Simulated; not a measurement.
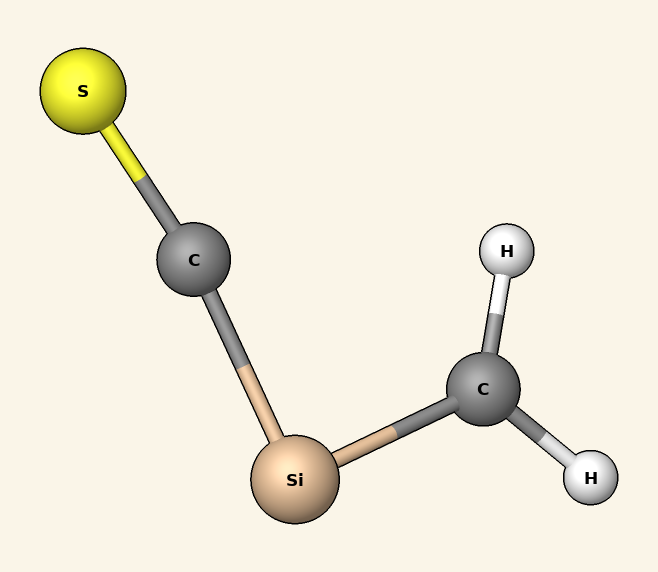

Every bond is drawn as one stick, whatever its order.

Computed geometry: PBE0-D4/def2-TZVP optimisation. No frequency run is at hand to confirm it as a minimum.

Description:

Formula C₂H₂SSi. This geometry has Cs symmetry. All atoms lie on one plane. Coordination, clear cases only: 1 Si bent; 1 C trigonal planar.

Run time: the PBE0-D4/def2-TZVP run behind this (6 atoms in its input) needed 36 s of wall time on 2 threads of Arm Neoverse V1. The host was shared, and the program was a development build.
